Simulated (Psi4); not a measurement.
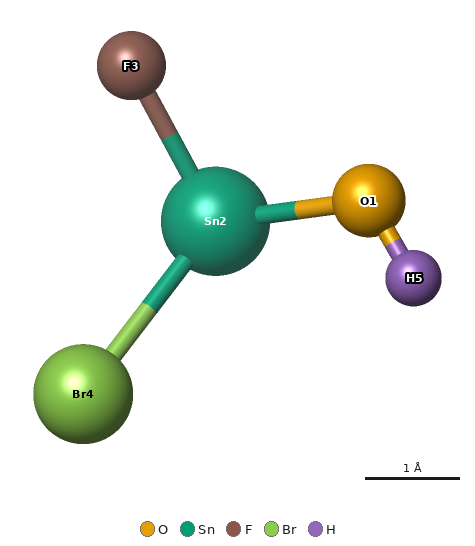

The structure (ball-and-stick view, seen at an oblique angle; atoms are numbered from 1 in the order of the input). Sticks mark near contacts. Bond lengths as drawn: Br–Sn 2.50 Å, F–Sn 1.91 Å, H–O 0.96 Å and O–Sn 1.96 Å.

## Energy and gradient calculation of SnHBrOF

- system: SnHBrOF, multiplicity 2, SMILES [OH][Sn]([F])[Br]
- method: PBE0/def2-SVP, UKS, core potentials def2 (Psi4 1.11)

The geometry comes from this level: PBE0-D4/def2-TZVP.

## Input file (input.dat)
```
memory 1600 mb

molecule molecule1 {
  0 2
  O      0.362000     1.352900     0.213100
  Sn    -0.203100    -0.490300     0.565500
  F      1.486700    -1.353400     0.823600
  Br    -1.261000    -1.479000    -1.473200
  H     -0.334700     1.896100    -0.170300
  symmetry c1
}

set {
  basis def2-SVP
  reference uks
  scf_type df
  guess huckel
}

gradient('pbe0')
```

Machine: 1 thread of Intel Xeon @ 2.60GHz (Ice Lake), 24 GiB of memory available, shared host.

Run as:
```bash
psi4 -n 1 input.dat output.dat
```

## The program's output
```
Psi4 1.11 release

gradient() will perform analytic gradient computation.

   => Loading Basis Set <=

    Name: DEF2-SVP
    Role: ORBITAL
    Keyword: BASIS

    !!!  WARNING: ECP capability is in beta. Please check occupations closely.  !!!

         ---------------------------------------------------------
                                   SCF
                              UKS Reference
                        1 Threads,   1525 MiB Core
         ---------------------------------------------------------

  ==> Geometry <==

    Molecular point group: c1
    Full point group: C1

    Geometry (in Angstrom), charge = 0, multiplicity = 2:

       Center              X                  Y                   Z               Mass
    ------------   -----------------  -----------------  -----------------  -----------------
         O            0.745995183254     2.109517749395     0.339041655497    15.994914619570
         SN           0.180895183254     0.266317749395     0.691441655497   119.902201630000
         F            1.870695183254    -0.596782250605     0.949541655497    18.998403162730
         BR          -0.877004816746    -0.722382250605    -1.347258344503    78.918337600000
         H            0.049295183254     2.652717749395    -0.044358344503     1.007825032230

  Running in c1 symmetry.

  Rotational constants: A =      0.15357  B =      0.04107  C =      0.03599 [cm^-1]
  Rotational constants: A =   4604.01579  B =   1231.38688  C =   1079.03021 [MHz]
  Nuclear repulsion =  380.006784695830731

  Charge       = 0
  Multiplicity = 2
  Electrons    = 75
  Nalpha       = 38
  Nbeta        = 37

  ==> Algorithm <==

  SCF Algorithm Type is DF.
  DIIS enabled.
  MOM disabled.
  Fractional occupation disabled.
  Guess Type is HUCKEL.
  Energy threshold   = 1.00e-08
  Density threshold  = 1.00e-08
  Integral threshold = 1.00e-12

  ==> Primary Basis <==

  Basis Set: DEF2-SVP
    Blend: DEF2-SVP
    Number of shells: 37
    Number of basis functions: 91
    Number of Cartesian functions: 98
    Spherical Harmonics?: true
    Max angular momentum: 2

  Core potential: DEF2-SVP
    Number of shells: 4
    Number of ECP primitives: 18
    Number of ECP core electrons: 28
    Max angular momentum: 3

  ==> DFT Potential <==

   => LibXC <=

    Version 7.1.2

   => Composite Functional: PBE0 <=

    PBE0 Hyb-GGA Exchange-Correlation Functional

    Deriv               =              1
    GGA                 =           TRUE
    Meta                =          FALSE

    Exchange Hybrid     =           TRUE
    MP2 Hybrid          =          FALSE

   => Exchange Functionals <=

    0.7500   Perdew, Burke & Ernzerhof

   => Exact (HF) Exchange <=

    0.2500               HF

   => Correlation Functionals <=

    1.0000   Perdew, Burke & Ernzerhof

   => LibXC Density Thresholds  <==

    XC_HYB_GGA_XC_PBEH:  1.00E-15

   => Molecular Quadrature <=

    Radial Scheme          =       TREUTLER
    Pruning Scheme         =           NONE
    Nuclear Scheme         =       TREUTLER

    Blocking Scheme        =         OCTREE
    BS radius alpha        =              1
    Pruning alpha          =              1
    Radial Points          =             75
    Spherical Points       =            302
    Total Points           =         107750
    Total Blocks           =            858
    Max Points             =            254
    Max Functions          =             84
    Weights Tolerance      =       1.00E-15

   => Loading Basis Set <=

    Name: (DEF2-SVP AUX)
    Role: JKFIT
    Keyword: DF_BASIS_SCF

  ==> Integral Setup <==

  DFHelper Memory: AOs need 0.042 GiB; user supplied 0.931 GiB.
  SCF_SUBTYPE=INCORE selected. In-core MEM_DF algorithm will be used.
  Using in-core AOs.

  ==> MemDFJK: Density-Fitted J/K Matrices <==

    J tasked:                   Yes
    K tasked:                   Yes
    wK tasked:                   No
    Memory [MiB]:               952
    Algorithm:                 Core
    Schwarz Cutoff:           1E-12
    Mask sparsity (%):       8.6705
    Fitting Condition:        1E-10

   => Auxiliary Basis Set <=

  Basis Set: (DEF2-SVP AUX)
    Blend: DEF2-UNIVERSAL-JKFIT
    Number of shells: 162
    Number of basis functions: 656
    Number of Cartesian functions: 886
    Spherical Harmonics?: true
    Max angular momentum: 5

  Cached 100.0% of DFT collocation blocks in 0.187 [GiB].

  Minimum eigenvalue in the overlap matrix is 2.3739448923E-02.
  Reciprocal condition number of the overlap matrix is 6.1530385141E-03.
    Using symmetric orthogonalization.

  ==> Pre-Iterations <==

   -------------------------------------------------------
    Irrep   Nso     Nmo     Nalpha   Nbeta   Ndocc  Nsocc
   -------------------------------------------------------
     A         91      91      38      37      37       1
   -------------------------------------------------------
    Total      91      91      38      37      37       1
   -------------------------------------------------------

  ==> Iterations <==

                           Total Energy        Delta E     RMS |[F,P]|

   @DF-UKS iter   1: -2962.48328212547131   -2.96248e+03   2.80624e-02 DIIS/ADIIS
   @DF-UKS iter   2: -2962.49449572778667   -1.12136e-02   1.50161e-02 DIIS/ADIIS
   @DF-UKS iter   3: -2962.79366389517736   -2.99168e-01   1.20844e-02 DIIS/ADIIS
   @DF-UKS iter   4: -2963.25392385143005   -4.60260e-01   1.75454e-03 DIIS/ADIIS
   @DF-UKS iter   5: -2963.25858981328611   -4.66596e-03   1.32118e-03 DIIS/ADIIS
   @DF-UKS iter   6: -2963.26472120559220   -6.13139e-03   3.93452e-04 DIIS/ADIIS
   @DF-UKS iter   7: -2963.26516726913223   -4.46064e-04   1.05657e-04 DIIS/ADIIS
   @DF-UKS iter   8: -2963.26521388333276   -4.66142e-05   3.21240e-05 DIIS
   @DF-UKS iter   9: -2963.26521827784563   -4.39451e-06   6.98123e-06 DIIS
   @DF-UKS iter  10: -2963.26521862447225   -3.46627e-07   2.30445e-06 DIIS
   @DF-UKS iter  11: -2963.26521865414179   -2.96695e-08   4.97722e-07 DIIS
   @DF-UKS iter  12: -2963.26521865650102   -2.35923e-09   1.76081e-07 DIIS
   @DF-UKS iter  13: -2963.26521865681389   -3.12866e-10   5.70643e-08 DIIS
   @DF-UKS iter  14: -2963.26521865685709   -4.32010e-11   2.08235e-08 DIIS
   @DF-UKS iter  15: -2963.26521865686118   -4.09273e-12   8.45528e-09 DIIS
  Energy and wave function converged.

  ==> Post-Iterations <==

   Electrons on quadrature grid:
      Nalpha   =   38.0000435306 ; deviation = 4.353e-05
      Nbeta    =   37.0000432109 ; deviation = 4.321e-05
      Ntotal   =   75.0000867416 ; deviation = 8.674e-05

   @Spin Contamination Metric:   4.776292207E-03
   @S^2 Expected:                7.500000000E-01
   @S^2 Observed:                7.547762922E-01
   @S   Expected:                5.000000000E-01
   @S   Observed:                5.000000000E-01

    Orbital Energies [Eh]
    ---------------------

    Alpha Occupied:

       1A   -483.202117     2A    -62.635644     3A    -56.425281
       4A    -56.422431     5A    -56.422322     6A    -24.736062
       7A    -19.237232     8A     -8.781382     9A     -6.594242
      10A     -6.584508    11A     -6.584179    12A     -5.201952
      13A     -3.537091    14A     -3.534286    15A     -3.533140
      16A     -2.679691    17A     -2.677152    18A     -2.676901
      19A     -2.669419    20A     -2.669401    21A     -1.171717
      22A     -1.115997    23A     -1.101328    24A     -1.099159
      25A     -1.097605    26A     -1.073082    27A     -0.998929
      28A     -0.796384    29A     -0.560643    30A     -0.480824
      31A     -0.428882    32A     -0.411748    33A     -0.405222
      34A     -0.378459    35A     -0.358435    36A     -0.325758
      37A     -0.323195    38A     -0.272937

    Alpha Virtual:

      39A     -0.018483    40A     -0.015181    41A      0.007081
      42A      0.089816    43A      0.161361    44A      0.196626
      45A      0.253816    46A      0.262691    47A      0.321568
      48A      0.328062    49A      0.358522    50A      0.397422
      51A      0.469037    52A      0.489292    53A      0.536864
      54A      0.563451    55A      0.577039    56A      0.605358
      57A      0.647597    58A      0.677356    59A      0.704548
      60A      0.711656    61A      0.952454    62A      0.997876
      63A      1.035288    64A      1.101878    65A      1.259499
      66A      1.279387    67A      1.312738    68A      1.336072
      69A      1.446661    70A      1.620556    71A      1.707963
      72A      2.214161    73A      2.639826    74A      2.733513
      75A      2.944106    76A      2.955755    77A      3.115128
      78A      3.118139    79A      3.123854    80A      3.143433
      81A      3.215541    82A      3.440224    83A      3.443777
      84A      3.477115    85A      3.485992    86A      3.620201
      87A      3.700878    88A     14.560500    89A     15.241756
      90A     15.320946    91A     51.881237

    Beta Occupied:

       1A   -483.201449     2A    -62.635299     3A    -56.423958
       4A    -56.422079     5A    -56.422067     6A    -24.732604
       7A    -19.231673     8A     -8.780348     9A     -6.591598
      10A     -6.583819    11A     -6.583735    12A     -5.199368
      13A     -3.534514    14A     -3.532288    15A     -3.531210
      16A     -2.677899    17A     -2.675640    18A     -2.675518
      19A     -2.669050    20A     -2.669035    21A     -1.164964
      22A     -1.111151    23A     -1.097037    24A     -1.095830
      25A     -1.094058    26A     -1.067711    27A     -0.986950
      28A     -0.786396    29A     -0.547762    30A     -0.467814
      31A     -0.410685    32A     -0.402919    33A     -0.400812
      34A     -0.354523    35A     -0.348400    36A     -0.320424
      37A     -0.319532

    Beta Virtual:

      38A     -0.170713    39A     -0.003697    40A      0.002204
      41A      0.025087    42A      0.096870    43A      0.169352
      44A      0.211746    45A      0.261283    46A      0.270409
      47A      0.339413    48A      0.340465    49A      0.375646
      50A      0.411090    51A      0.478554    52A      0.496410
      53A      0.541271    54A      0.568623    55A      0.586246
      56A      0.615304    57A      0.652396    58A      0.689345
      59A      0.711022    60A      0.716173    61A      0.960931
      62A      1.013112    63A      1.040141    64A      1.105956
      65A      1.265870    66A      1.285750    67A      1.318444
      68A      1.339424    69A      1.448029    70A      1.625237
      71A      1.714656    72A      2.217350    73A      2.655209
      74A      2.748384    75A      2.955625    76A      2.960299
      77A      3.118051    78A      3.121477    79A      3.131284
      80A      3.149786    81A      3.223920    82A      3.441779
      83A      3.445606    84A      3.482241    85A      3.490282
      86A      3.626100    87A      3.705439    88A     14.569026
      89A     15.244588    90A     15.323601    91A     51.883276

    Final Occupation by Irrep:
              A
    DOCC [    37 ]
    SOCC [     1 ]
    NA   [    38 ]
    NB   [    37 ]

  @DF-UKS Final Energy: -2963.26521865686118

   => Energetics <=

    Nuclear Repulsion Energy =            380.0067846958307314
    One-Electron Energy =               -4960.5950332384472858
    Two-Electron Energy =                1714.4355856766601391
    DFT Exchange-Correlation Energy =     -97.1125557909050343
    Empirical Dispersion Energy =           0.0000000000000000
    VV10 Nonlocal Energy =                  0.0000000000000000
    Total Energy =                      -2963.2652186568611796

  UHF NO Occupations:
  HONO-2 :   36  A 1.9993306
  HONO-1 :   37  A 1.9986366
  HONO-0 :   38  A 1.0000000
  LUNO+0 :   39  A 0.0013634
  LUNO+1 :   40  A 0.0006694
  LUNO+2 :   41  A 0.0002100
  LUNO+3 :   42  A 0.0000376

Computation Completed

Properties will be evaluated at   0.000000,   0.000000,   0.000000 [a0]

Properties computed using the SCF density matrix

 Multipole Moments:

 ------------------------------------------------------------------------------------
     Multipole            Electronic (a.u.)      Nuclear  (a.u.)        Total (a.u.)
 ------------------------------------------------------------------------------------

 L = 1.  Multiply by 2.5417464519 to convert [e a0] to [Debye]
 Dipole X            :          6.1735891           -7.2980491           -1.1244600
 Dipole Y            :         10.5270693           -9.9523726            0.5746967
 Dipole Z            :         39.5357937          -39.1711423            0.3646514
 Magnitude           :                                                    1.3144037

 ------------------------------------------------------------------------------------

	total time  =          8 seconds =       0.13 minutes

         ------------------------------------------------------------
                                   SCF GRAD
         ------------------------------------------------------------

  ==> Geometry <==

    Molecular point group: c1
    Full point group: C1

    Geometry (in Angstrom), charge = 0, multiplicity = 2:

       Center              X                  Y                   Z               Mass
    ------------   -----------------  -----------------  -----------------  -----------------
         O            0.745995183254     2.109517749395     0.339041655497    15.994914619570
         SN           0.180895183254     0.266317749395     0.691441655497   119.902201630000
         F            1.870695183254    -0.596782250605     0.949541655497    18.998403162730
         BR          -0.877004816746    -0.722382250605    -1.347258344503    78.918337600000
         H            0.049295183254     2.652717749395    -0.044358344503     1.007825032230

  Nuclear repulsion =  380.006784695830731

  ==> Basis Set <==

  Basis Set: DEF2-SVP
    Blend: DEF2-SVP
    Number of shells: 37
    Number of basis functions: 91
    Number of Cartesian functions: 98
    Spherical Harmonics?: true
    Max angular momentum: 2

  Core potential: DEF2-SVP
    Number of shells: 4
    Number of ECP primitives: 18
    Number of ECP core electrons: 28
    Max angular momentum: 3

  ==> DFJKGrad: Density-Fitted SCF Gradients <==

    Gradient:                    1
    J tasked:                  Yes
    K tasked:                  Yes
    wK tasked:                  No
    Integrals threads:           1
    Memory [MiB]:             1144
    Schwarz Cutoff:          1E-12
    Fitting Condition:       1E-10

   => Auxiliary Basis Set <=

  Basis Set: (DEF2-SVP AUX)
    Blend: DEF2-UNIVERSAL-JKFIT
    Number of shells: 162
    Number of basis functions: 656
    Number of Cartesian functions: 886
    Spherical Harmonics?: true
    Max angular momentum: 5

  ==> DFT Potential <==

   => LibXC <=

    Version 7.1.2

   => Composite Functional: PBE0 <=

    PBE0 Hyb-GGA Exchange-Correlation Functional

    Deriv               =              1
    GGA                 =           TRUE
    Meta                =          FALSE

    Exchange Hybrid     =           TRUE
    MP2 Hybrid          =          FALSE

   => Exchange Functionals <=

    0.7500   Perdew, Burke & Ernzerhof

   => Exact (HF) Exchange <=

    0.2500               HF

   => Correlation Functionals <=

    1.0000   Perdew, Burke & Ernzerhof

   => LibXC Density Thresholds  <==

    XC_HYB_GGA_XC_PBEH:  1.00E-15

   => Molecular Quadrature <=

    Radial Scheme          =       TREUTLER
    Pruning Scheme         =           NONE
    Nuclear Scheme         =       TREUTLER

    Blocking Scheme        =         OCTREE
    BS radius alpha        =              1
    Pruning alpha          =              1
    Radial Points          =             75
    Spherical Points       =            302
    Total Points           =         107750
    Total Blocks           =            858
    Max Points             =            254
    Max Functions          =             84
    Weights Tolerance      =       1.00E-15

  -Total Gradient:
     Atom            X                  Y                   Z
    ------   -----------------  -----------------  -----------------
       1       -0.005842436172    -0.008728786503     0.000719001976
       2        0.011462433560     0.003555834846    -0.004577757387
       3       -0.010479144464     0.005426487042    -0.001594359739
       4        0.002269672995     0.002213120610     0.004282519828
       5        0.002495733976    -0.002293667305     0.001277867386

	total time  =          2 seconds =       0.03 minutes

    Psi4 run time: 0:00:09.94
```

## Summary

| quantity | value |
| --- | --- |
| outcome | converged |
| total energy | −2963.265219 hartree |
| basis functions | 91 |
| largest force | 0.661 eV/Å |
| ⟨S²⟩ | 0.755 |
| dipole moment | 3.34 D |
| wall time | 11 s |
| peak memory | 0.45 GiB |
